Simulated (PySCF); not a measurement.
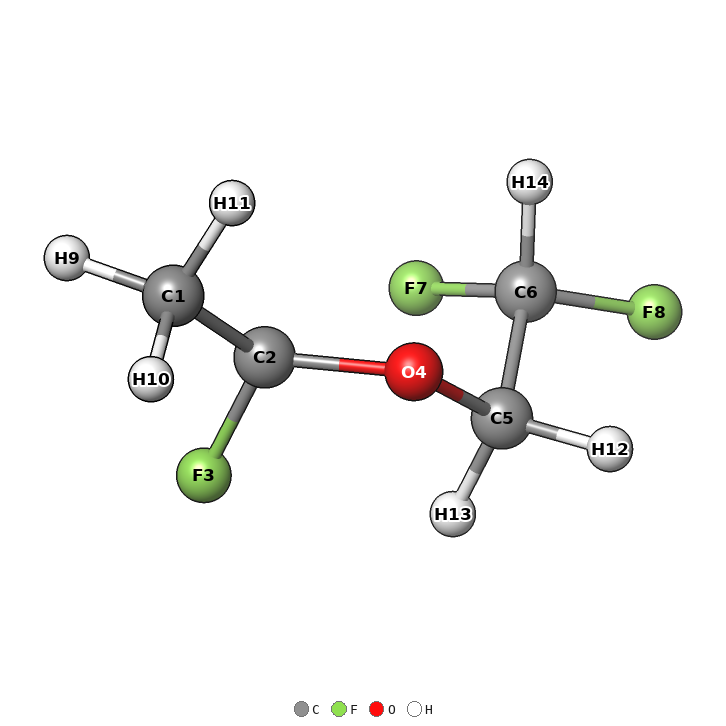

Charge 0, doublet. The computed structure is the end point of a GFN2-xTB optimisation. No frequency run is at hand to confirm it as a minimum. Computed with UKS B3LYP, pcH-1 on C F H O, non-relativistic (PySCF 2.14.0). Fermi-contact and spin-dipolar terms alone, no spin-orbit part.

Question. Which nucleus has the largest dipolar (anisotropic) hyperfine coupling?

Answer. 19F at F3: principal values −210.4, −183.5, 393.9 MHz.

List the isotropic and dipolar parts for the nuclei with the largest dipolar parts, one of each equivalent set.

```csv
atom,isotope,a_iso (MHz),dipolar part (MHz)
F3,19F,257.5,"−210.4, −183.5, 393.9"
C2,13C,322.4,"−79.1, −77.1, 156.1"
O4,17O,−11.9,"−50.7, 24.0, 26.7"
F7,19F,34.5,"−11.9, −11.2, 23.1"
H9,1H,36.7,"−6.4, −5.2, 11.6"
H11,1H,4.0,"−5.9, −4.8, 10.7"
H10,1H,104.6,"−4.6, −2.8, 7.4"
H13,1H,4.3,"−4.0, −3.2, 7.2"
```

The PySCF run behind this (14 atoms in its input) took 46 s of wall time on one thread of Arm Neoverse V2, with a peak memory of 1 GiB. The host was shared, so the time is rough.
